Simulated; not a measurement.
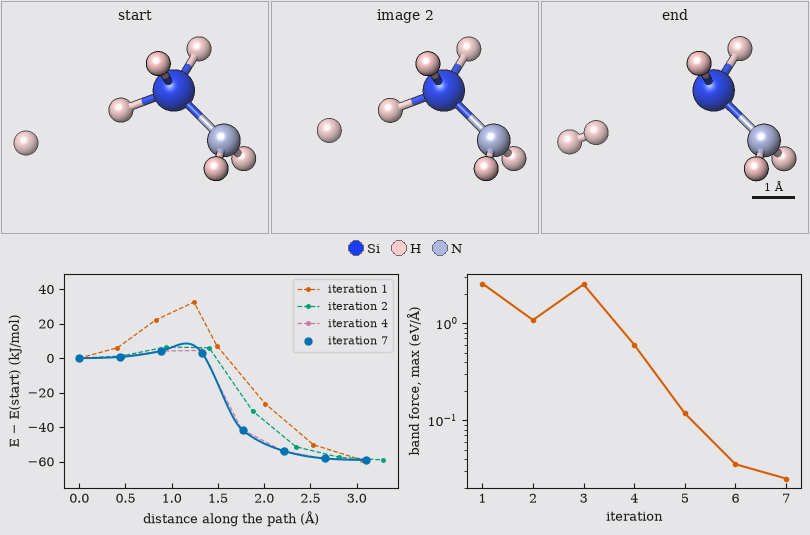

A search for the minimum-energy path of SiNH6 (multiplicity 2), made up at the start of SiNH5 and H by the nudged elastic band. Images are numbered from 0 (start) to 7 (end). The plot follows the band through its iterations. A ball-and-stick model, seen at a tilt.

Computed with an electronic-structure code, UKS PBE0-D4/6-31G*. Settings: 6 movable images; no climbing image; force threshold 0.03 eV/Å; iteration limit 60; starting path through a guess of the saddle point.

> Judge this run.

The run is converged, with reservations. The band converged in 7 iterations. The largest component of the band force went from 2.6 to 0.025 eV/Å. No image climbed, so unless symmetry puts the highest image on the saddle point, the true maximum along this path can be higher. The first iteration put the highest image at 32.5 kJ/mol. The energy climbs by 4.1 kJ/mol to image 2 and then falls by 63.2 kJ/mol, so the end point sits at −59.0 kJ/mol.

Limits of the set-up: the start holds two separate molecules, 2.7 Å apart at their closest, whose relative position is a soft coordinate.

Cost: 94 s on 1 thread of Arm Neoverse V1 (shared host), peak memory 0.12 GiB.
